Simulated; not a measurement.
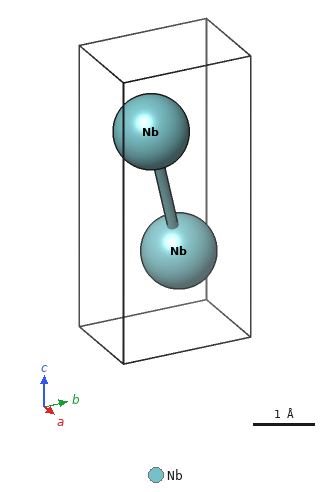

Figure 1. The input geometry (ball-and-stick view of the cell of the calculation, seen slightly off an axis). Near neighbours in the crystal (not all of them lie inside the picture): Nb has 12 Nb at 2.94 to 2.96 Å.

# Geometry relaxation, with input and output: Nb (part 1 of 2)

The run: geometry relaxation of Nb (P6₃/mmc, 2 atoms in the cell). Method and program: DFT, PBE, PAW with the program's default frozen-core files, scalar-relativistic, no spin polarisation.

The structure was built on a prototype by a generator; it need not be a known phase. It belongs to a series of runs on one base structure; here: hcp relaxed, PAW files.

Input:
```yaml
crystal:
  lattice:
    - [2.9563926124, 0.0, 0.0]
    - [-1.4781963062, 2.5603111058, 0.0]
    - [0.0, 0.0, 4.789356032]
  atoms:
    - { symbol: Nb, position: [0.3333333333, 0.6666666667, 0.25] }
    - { symbol: Nb, position: [0.6666666667, 0.3333333333, 0.75] }
kpoints:
  mp_grid: { grid: [16, 16, 9] }
scf:
  occupations: { method: fermi_dirac, width: 0.05 }
hamiltonian:
  xc: pbe
  pseudopotentials: { kind: paw }
output:
  forces: true
  stress: true
  write_density: true
  write_potential: true
  elf: true
  volumetric_format: npy
relax:
  f_tol: 0.005
  max_steps: 40
  cell: {}
```

Hardware: 1 thread of Arm Neoverse V2, 24 GiB of memory available, shared host.

Command:
```bash
dft run input.yaml --threads 1 --pin off --max-ram 3072MiB --backend cpu --events-out ev --progress --plain --runs-dir out
```

What the program printed:
```
Engine: dft, aarch64-unknown-linux-gnu
Pseudopotentials: kind: paw
Pseudopotential: Nb, paw, valence charge 13, recommended cutoff 420 eV (normal), Nb.paw
Functional definition: PBE
  parameter kappa = 0.804
  parameter beta = 0.06672455060314922
  exchange = pbe_x(kappa = kappa, mu = beta*pi^2/3)
  correlation = pbe_c(beta = beta)
Crystal: 2 atoms, lattice volume = 36.252 Å³
Basis set: ecut = 420 eV, 701 PW (Γ), exchange–correlation on 40×40×72 points (8 copies of the dense FFT grid, shifted against one another)
Bands: 17, of which v1, the nominal top of the filled ones, is band 13 counted from 1 (12 counted from 0)
Symmetry: 24 space group operations
Space group: P63/mmc (ITA 194), of the structure as read, at distance tolerance 3.3e-5 Å
k-points: 150 of 2304
Non-local potential: Nb, projectors of the file, l = 0: 3, l = 1: 2, l = 2: 2, l = 3: 1
PAW form: soft (Blöchl's): semilocal exchange-correlation on the pseudo side does not see the compensation charge
PAW one-centre angular grid: Nb, 590 points (default); XC on 64 Gauss nodes
Initial density: superposition of atomic densities (neutral atoms: chi_scale 0, normalization atom), corrected by the library's trained network
Initial wavefunctions: pseudopotential atomic-orbital guess
Functional: x = pbe(κ = 0.804, μ = 0.2195149727645171), c = pbe(β = 0.06672455060314922)
SCF iter   1: F=—  HF=-9103.853233 eV  |F-HF|=—  |Δ(HF+E_count)|=         —  Δρ=4.54e-3  dr2=5.44e-3  ethr=1.77e-3  ⟨swp⟩=5.2  Hψ=11133  notcnv=0
preconditioner: auto → none  [metal: Δε(μ)=0.011 eV  Ē_g=3.918 eV  σ=0.050 eV  W_gap=0.06  n_scr=8 (ndim 8)  ℏωp=19.5 eV  f_vac=0.000  D(μ)=2.90/eV (n_scr^D=34)  sad-step TF]
SCF iter   2: F=—  HF=-9103.852286 eV  |F-HF|=—  |Δ(HF+E_count)|=   9.47e-4  Δρ=2.49e-3  dr2=1.82e-3  ethr=2.09e-5  ⟨swp⟩=1.7  Hψ=4188  notcnv=0
SCF iter   3: F=—  HF=-9103.851823 eV  |F-HF|=—  |Δ(HF+E_count)|=   4.62e-4  Δρ=4.39e-4  dr2=5.10e-5  ethr=6.98e-6  ⟨swp⟩=3.0  Hψ=4625  notcnv=0
SCF iter   4: F=—  HF=-9103.851807 eV  |F-HF|=—  |Δ(HF+E_count)|=   1.69e-5  Δρ=8.73e-5  dr2=1.55e-6  ethr=1.96e-7  ⟨swp⟩=2.0  Hψ=4257  notcnv=0
iter 5 did not close the SCF: its close was put off for the readings that it lacked (scf_convergence_deferred on its scf_iter line)
SCF iter   5: F=-9103.851807 eV  HF=-9103.851807 eV  |F-HF|=3.96e-8  |Δ(HF+E_count)|=   1.29e-7  Δρ=1.51e-5  dr2=7.67e-8  ethr=5.97e-9  ⟨swp⟩=1.2  Hψ=2917  notcnv=0
SCF iter   6: F=-9103.851807 eV  HF=-9103.851807 eV  |F-HF|=7.53e-10  |Δ(HF+E_count)|=   1.42e-8  Δρ=3.56e-6  dr2=1.98e-9  ethr=2.95e-10  ⟨swp⟩=4.7  Hψ=14277  notcnv=0
SCF 1 converged in 6 iterations: F = -9103.851807 eV  dr2 = 1.98e-9
  greatest PAW one-centre occupation: 0.998 electrons in one spin orbital (limit 2), on the Nb atom at site 1 (counted from 0), in its partial waves of l = 0
relax step   1: F+E_penalty+E_count = -9103.85180665 eV  Δ(F+E_penalty+E_count) = +0.000e0 eV  max|allowed force component| = 4.163e-17 eV/Å  Δτ_max = 0.0000 Å  P = +5.002 GPa  Ω = 36.252 Å³  (6 SCF iters, dr2 threshold 1.00e-7 eV, accepted)
Crystal: 2 atoms, lattice volume = 38.528 Å³
Basis set: ecut = 420 eV, 737 PW (Γ), exchange–correlation on 40×40×72 points (8 copies of the dense FFT grid, shifted against one another)
Initial density: handed on by an earlier stage of this run
Initial wavefunctions: those handed on with the density
iter 1 solved again at ethr=4.04e-5 eV; its pass at ethr=3.10e-3 eV (dr2=1.05e-2 eV) is discarded
SCF iter   1: F=—  HF=-9103.909036 eV  |F-HF|=—  |Δ(HF+E_count)|=         —  Δρ=6.11e-3  dr2=1.11e-2  ethr=4.04e-5  ⟨swp⟩=1.3  Hψ=17643  notcnv=0
preconditioner: auto → Kerker (q_TF=auto, 2.555 Å⁻¹)  [metal: Δε(μ)=0.026 eV  Ē_g=3.699 eV  σ=0.050 eV  W_gap=0.13  n_scr=10 (ndim 8)  ℏωp=18.9 eV  f_vac=0.000  D(μ)=2.71/eV (n_scr^D=34)]
SCF iter   2: F=—  HF=-9103.907310 eV  |F-HF|=—  |Δ(HF+E_count)|=   1.73e-3  Δρ=3.52e-3  dr2=3.95e-3  ethr=4.04e-5  ⟨swp⟩=1.0  Hψ=2550  notcnv=0
SCF iter   3: F=—  HF=-9103.906356 eV  |F-HF|=—  |Δ(HF+E_count)|=   9.54e-4  Δρ=4.30e-4  dr2=4.97e-5  ethr=1.52e-5  ⟨swp⟩=2.3  Hψ=3181  notcnv=0
SCF iter   4: F=—  HF=-9103.906350 eV  |F-HF|=—  |Δ(HF+E_count)|=   5.55e-6  Δρ=5.92e-5  dr2=5.87e-7  ethr=1.91e-7  ⟨swp⟩=2.3  Hψ=4464  notcnv=0
iter 5 did not close the SCF: its close was put off for the readings that it lacked (scf_convergence_deferred on its scf_iter line)
SCF iter   5: F=-9103.906351 eV  HF=-9103.906351 eV  |F-HF|=8.27e-9  |Δ(HF+E_count)|=   2.45e-7  Δρ=9.43e-6  dr2=1.37e-8  ethr=2.26e-9  ⟨swp⟩=2.6  Hψ=4403  notcnv=0
SCF iter   6: F=-9103.906351 eV  HF=-9103.906351 eV  |F-HF|=1.91e-10  |Δ(HF+E_count)|=   9.23e-9  Δρ=1.22e-6  dr2=2.72e-10  ethr=5.26e-11  ⟨swp⟩=4.0  Hψ=13321  notcnv=0
SCF 2 converged in 6 iterations: F = -9103.906351 eV  dr2 = 2.72e-10
relax step   2: F+E_penalty+E_count = -9103.90635056 eV  Δ(F+E_penalty+E_count) = -5.454e-2 eV  max|allowed force component| = 1.908e-17 eV/Å  Δτ_max = 0.0000 Å  P = -4.938 GPa  Ω = 38.528 Å³  energy of the carried Pulay correction = -4.285e-4 eV  (6 SCF iters, dr2 threshold 2.00e-7 eV, accepted)
Crystal: 2 atoms, lattice volume = 38.316 Å³
Basis set: ecut = 420 eV, 725 PW (Γ), exchange–correlation on 40×40×72 points (8 copies of the dense FFT grid, shifted against one another)
iter 1 solved again at ethr=1.98e-5 eV; its pass at ethr=3.10e-3 eV (dr2=5.16e-3 eV) is discarded
SCF iter   1: F=—  HF=-9103.959406 eV  |F-HF|=—  |Δ(HF+E_count)|=         —  Δρ=3.78e-3  dr2=5.57e-3  ethr=1.98e-5  ⟨swp⟩=1.4  Hψ=17153  notcnv=0
preconditioner: auto → Kerker (q_TF=auto, 2.558 Å⁻¹)  [metal: Δε(μ)=0.012 eV  Ē_g=3.734 eV  σ=0.050 eV  W_gap=0.06  n_scr=10 (ndim 8)  ℏωp=19.0 eV  f_vac=0.000  D(μ)=2.79/eV (n_scr^D=34)]
SCF iter   2: F=—  HF=-9103.958291 eV  |F-HF|=—  |Δ(HF+E_count)|=   1.11e-3  Δρ=2.21e-3  dr2=2.02e-3  ethr=1.98e-5  ⟨swp⟩=1.0  Hψ=2550  notcnv=0
SCF iter   3: F=—  HF=-9103.957684 eV  |F-HF|=—  |Δ(HF+E_count)|=   6.08e-4  Δρ=3.00e-4  dr2=1.96e-5  ethr=7.76e-6  ⟨swp⟩=2.6  Hψ=3508  notcnv=0
SCF iter   4: F=—  HF=-9103.957687 eV  |F-HF|=—  |Δ(HF+E_count)|=   3.87e-6  Δρ=3.84e-5  dr2=2.49e-7  ethr=7.53e-8  ⟨swp⟩=2.5  Hψ=4419  notcnv=0
iter 5 did not close the SCF: its close was put off for the readings that it lacked (scf_convergence_deferred on its scf_iter line)
SCF iter   5: F=-9103.957688 eV  HF=-9103.957688 eV  |F-HF|=3.57e-9  |Δ(HF+E_count)|=   1.08e-7  Δρ=6.52e-6  dr2=7.16e-9  ethr=9.59e-10  ⟨swp⟩=2.2  Hψ=3329  notcnv=0
SCF iter   6: F=-9103.957688 eV  HF=-9103.957688 eV  |F-HF|=2.55e-11  |Δ(HF+E_count)|=   4.17e-9  Δρ=8.74e-7  dr2=1.96e-10  ethr=2.75e-11  ⟨swp⟩=4.1  Hψ=13112  notcnv=0
SCF 3 converged in 6 iterations: F = -9103.957688 eV  dr2 = 1.96e-10
relax step   3: F+E_penalty+E_count = -9103.95768755 eV  Δ(F+E_penalty+E_count) = -5.134e-2 eV  max|allowed force component| = 9.021e-17 eV/Å  Δτ_max = 0.0000 Å  P = -4.202 GPa  Ω = 38.316 Å³  energy of the carried Pulay correction = -3.762e-4 eV  (6 SCF iters, dr2 threshold 2.00e-7 eV, accepted)
Crystal: 2 atoms, lattice volume = 37.024 Å³
iter 1 solved again at ethr=8.96e-5 eV; its pass at ethr=3.10e-3 eV (dr2=2.33e-2 eV) is discarded
SCF iter   1: F=—  HF=-9103.986480 eV  |F-HF|=—  |Δ(HF+E_count)|=         —  Δρ=7.14e-3  dr2=2.37e-2  ethr=8.96e-5  ⟨swp⟩=1.0  Hψ=18314  notcnv=0
preconditioner: auto → Kerker (q_TF=auto, 2.572 Å⁻¹)  [metal: Δε(μ)=0.019 eV  Ē_g=3.920 eV  σ=0.050 eV  W_gap=0.10  n_scr=10 (ndim 8)  ℏωp=19.3 eV  f_vac=0.000  D(μ)=2.87/eV (n_scr^D=36)]
SCF iter   2: F=—  HF=-9103.981290 eV  |F-HF|=—  |Δ(HF+E_count)|=   5.19e-3  Δρ=4.11e-3  dr2=8.29e-3  ethr=8.96e-5  ⟨swp⟩=1.0  Hψ=2552  notcnv=0
SCF iter   3: F=—  HF=-9103.978526 eV  |F-HF|=—  |Δ(HF+E_count)|=   2.76e-3  Δρ=5.80e-4  dr2=8.32e-5  ethr=3.19e-5  ⟨swp⟩=2.3  Hψ=3522  notcnv=0
SCF iter   4: F=—  HF=-9103.978548 eV  |F-HF|=—  |Δ(HF+E_count)|=   2.27e-5  Δρ=8.38e-5  dr2=1.09e-6  ethr=3.20e-7  ⟨swp⟩=2.2  Hψ=4406  notcnv=0
iter 5 did not close the SCF: its close was put off for the readings that it lacked (scf_convergence_deferred on its scf_iter line)
SCF iter   5: F=-9103.978549 eV  HF=-9103.978549 eV  |F-HF|=6.50e-9  |Δ(HF+E_count)|=   4.88e-7  Δρ=1.15e-5  dr2=3.08e-8  ethr=4.19e-9  ⟨swp⟩=1.7  Hψ=3115  notcnv=0
SCF iter   6: F=-9103.978549 eV  HF=-9103.978549 eV  |F-HF|=6.18e-11  |Δ(HF+E_count)|=   9.22e-9  Δρ=2.12e-6  dr2=1.36e-9  ethr=1.18e-10  ⟨swp⟩=4.6  Hψ=13333  notcnv=0
SCF 4 converged in 6 iterations: F = -9103.978549 eV  dr2 = 1.36e-9
relax step   4: F+E_penalty+E_count = -9103.97854873 eV  Δ(F+E_penalty+E_count) = -2.086e-2 eV  max|allowed force component| = 1.850e-17 eV/Å  Δτ_max = 0.0000 Å  P = +1.751 GPa  Ω = 37.024 Å³  energy of the carried Pulay correction = -1.063e-4 eV  (6 SCF iters, dr2 threshold 2.00e-7 eV, accepted)
Crystal: 2 atoms, lattice volume = 37.395 Å³
iter 1 solved again at ethr=1.31e-5 eV; its pass at ethr=3.10e-3 eV (dr2=3.41e-3 eV) is discarded
SCF iter   1: F=—  HF=-9103.991132 eV  |F-HF|=—  |Δ(HF+E_count)|=         —  Δρ=2.67e-3  dr2=3.34e-3  ethr=1.31e-5  ⟨swp⟩=1.8  Hψ=16761  notcnv=0
preconditioner: auto → Kerker (q_TF=auto, 2.568 Å⁻¹)  [metal: Δε(μ)=0.008 eV  Ē_g=3.863 eV  σ=0.050 eV  W_gap=0.04  n_scr=10 (ndim 8)  ℏωp=19.2 eV  f_vac=0.000  D(μ)=2.90/eV (n_scr^D=36)]
SCF iter   2: F=—  HF=-9103.990410 eV  |F-HF|=—  |Δ(HF+E_count)|=   7.23e-4  Δρ=1.53e-3  dr2=1.16e-3  ethr=1.28e-5  ⟨swp⟩=1.0  Hψ=2551  notcnv=0
SCF iter   3: F=—  HF=-9103.990023 eV  |F-HF|=—  |Δ(HF+E_count)|=   3.87e-4  Δρ=2.16e-4  dr2=1.47e-5  ethr=4.45e-6  ⟨swp⟩=2.4  Hψ=3596  notcnv=0
SCF iter   4: F=—  HF=-9103.990036 eV  |F-HF|=—  |Δ(HF+E_count)|=   1.32e-5  Δρ=3.79e-5  dr2=2.14e-7  ethr=5.65e-8  ⟨swp⟩=2.4  Hψ=4088  notcnv=0
iter 5 did not close the SCF: its close was put off for the readings that it lacked (scf_convergence_deferred on its scf_iter line)
SCF iter   5: F=-9103.990036 eV  HF=-9103.990036 eV  |F-HF|=1.19e-9  |Δ(HF+E_count)|=   6.00e-8  Δρ=4.91e-6  dr2=5.84e-9  ethr=8.22e-10  ⟨swp⟩=2.4  Hψ=3980  notcnv=0
SCF iter   6: F=-9103.990036 eV  HF=-9103.990036 eV  |F-HF|=1.82e-11  |Δ(HF+E_count)|=   1.66e-9  Δρ=8.78e-7  dr2=2.37e-10  ethr=2.25e-11  ⟨swp⟩=4.1  Hψ=12653  notcnv=0
SCF 5 converged in 6 iterations: F = -9103.990036 eV  dr2 = 2.37e-10
relax step   5: F+E_penalty+E_count = -9103.99003616 eV  Δ(F+E_penalty+E_count) = -1.149e-2 eV  max|allowed force component| = 3.065e-17 eV/Å  Δτ_max = 0.0000 Å  P = -0.250 GPa  Ω = 37.395 Å³  energy of the carried Pulay correction = -1.867e-4 eV  (6 SCF iters, dr2 threshold 2.00e-7 eV, accepted)
Crystal: 2 atoms, lattice volume = 37.314 Å³
iter 1 solved again at ethr=4.02e-8 eV; its pass at ethr=3.10e-3 eV (dr2=1.04e-5 eV) is discarded
SCF iter   1: F=—  HF=-9103.990117 eV  |F-HF|=—  |Δ(HF+E_count)|=         —  Δρ=2.32e-4  dr2=2.08e-5  ethr=4.02e-8  ⟨swp⟩=3.2  Hψ=17506  notcnv=0
eigensolver tolerance schedule calibrated: the retry pair's looser diagonalisation under-reported the residual by θ = 0.50 (0.10/decade); ethr = c·dr2/N_el runs at the constant in force after the calibration composes with the one it found (an armed cap, an earlier calibration), c = 9.6e-2
preconditioner: auto → Kerker (q_TF=auto, 2.569 Å⁻¹)  [metal: Δε(μ)=0.011 eV  Ē_g=3.869 eV  σ=0.050 eV  W_gap=0.06  n_scr=10 (ndim 8)  ℏωp=19.2 eV  f_vac=0.000  D(μ)=2.87/eV (n_scr^D=36)]
SCF iter   2: F=—  HF=-9103.990129 eV  |F-HF|=—  |Δ(HF+E_count)|=   1.16e-5  Δρ=1.37e-4  dr2=7.55e-6  ethr=4.02e-8  ⟨swp⟩=1.0  Hψ=2561  notcnv=0
iter 3 did not close the SCF: its close was put off for the readings that it lacked (scf_convergence_deferred on its scf_iter line)
SCF iter   3: F=-9103.990127 eV  HF=-9103.990127 eV  |F-HF|=1.20e-8  |Δ(HF+E_count)|=   1.99e-6  Δρ=1.78e-5  dr2=7.32e-8  ethr=2.80e-8  ⟨swp⟩=2.6  Hψ=3919  notcnv=0
iter 4 did not close the SCF: its close was put off for the readings that it lacked (scf_convergence_deferred on its scf_iter line)
SCF iter   4: F=-9103.990127 eV  HF=-9103.990127 eV  |F-HF|=2.18e-10  |Δ(HF+E_count)|=   2.94e-9  Δρ=2.22e-6  dr2=9.23e-10  ethr=2.71e-10  ⟨swp⟩=2.3  Hψ=4498  notcnv=0
iter 5 did not close the SCF: its close was put off for the readings that it lacked (scf_convergence_deferred on its scf_iter line)
SCF iter   5: F=-9103.990127 eV  HF=-9103.990127 eV  |F-HF|=0.00e0  |Δ(HF+E_count)|=  2.91e-10  Δρ=4.11e-7  dr2=4.14e-11  ethr=3.42e-12  ⟨swp⟩=2.4  Hψ=3394  notcnv=0
SCF iter   6: F=-9103.990127 eV  HF=-9103.990127 eV  |F-HF|=3.64e-12  |Δ(HF+E_count)|=  5.46e-12  Δρ=6.99e-8  dr2=1.64e-12  ethr=1.00e-12  ⟨swp⟩=4.0  Hψ=10233  notcnv=0
SCF 6 converged in 6 iterations: F = -9103.990127 eV  dr2 = 1.64e-12
relax step   6: F+E_penalty+E_count = -9103.99012701 eV  Δ(F+E_penalty+E_count) = -9.085e-5 eV  max|allowed force component| = 2.197e-17 eV/Å  Δτ_max = 0.0000 Å  P = +0.075 GPa  Ω = 37.314 Å³  energy of the carried Pulay correction = -1.719e-4 eV  (6 SCF iters, dr2 threshold 2.00e-7 eV, accepted)
Crystal: 2 atoms, lattice volume = 37.333 Å³
iter 1 solved again at ethr=1.62e-9 eV; its pass at ethr=3.10e-3 eV (dr2=4.21e-7 eV) is discarded
SCF iter   1: F=—  HF=-9103.990114 eV  |F-HF|=—  |Δ(HF+E_count)|=         —  Δρ=4.69e-5  dr2=8.18e-7  ethr=1.62e-9  ⟨swp⟩=3.3  Hψ=17509  notcnv=0
preconditioner: auto → Kerker (q_TF=auto, 2.569 Å⁻¹)  [metal: Δε(μ)=0.012 eV  Ē_g=3.867 eV  σ=0.050 eV  W_gap=0.06  n_scr=10 (ndim 8)  ℏωp=19.2 eV  f_vac=0.000  D(μ)=2.88/eV (n_scr^D=36)]
SCF iter   2: F=—  HF=-9103.990130 eV  |F-HF|=—  |Δ(HF+E_count)|=   1.56e-5  Δρ=2.77e-5  dr2=2.98e-7  ethr=1.62e-9  ⟨swp⟩=1.0  Hψ=2555  notcnv=0
iter 3 did not close the SCF: its close was put off for the readings that it lacked (scf_convergence_deferred on its scf_iter line)
SCF iter   3: F=-9103.990130 eV  HF=-9103.990130 eV  |F-HF|=4.75e-10  |Δ(HF+E_count)|=   7.44e-8  Δρ=3.52e-6  dr2=2.91e-9  ethr=1.15e-9  ⟨swp⟩=2.6  Hψ=3600  notcnv=0
iter 4 did not close the SCF: its close was put off for the readings that it lacked (scf_convergence_deferred on its scf_iter line)
SCF iter   4: F=-9103.990130 eV  HF=-9103.990130 eV  |F-HF|=1.09e-11  |Δ(HF+E_count)|=  5.82e-11  Δρ=4.65e-7  dr2=3.74e-11  ethr=1.12e-11  ⟨swp⟩=2.5  Hψ=4597  notcnv=0
iter 5 did not close the SCF: its close was put off for the readings that it lacked (scf_convergence_deferred on its scf_iter line)
SCF iter   5: F=-9103.990130 eV  HF=-9103.990130 eV  |F-HF|=0.00e0  |Δ(HF+E_count)|=  1.27e-11  Δρ=7.74e-8  dr2=1.45e-12  ethr=1.00e-12  ⟨swp⟩=1.0  Hψ=2550  notcnv=0
SCF iter   6: F=-9103.990130 eV  HF=-9103.990130 eV  |F-HF|=5.46e-12  |Δ(HF+E_count)|=  1.82e-12  Δρ=1.39e-8  dr2=6.76e-14  ethr=1.00e-12  ⟨swp⟩=3.0  Hψ=9479  notcnv=0
SCF 7 converged in 6 iterations: F = -9103.990130 eV  dr2 = 6.76e-14
```

Run time: the run behind this (2 atoms in its input) took 31 s of wall time on one thread of Arm Neoverse V2. The machine was shared, and the program was a development build.
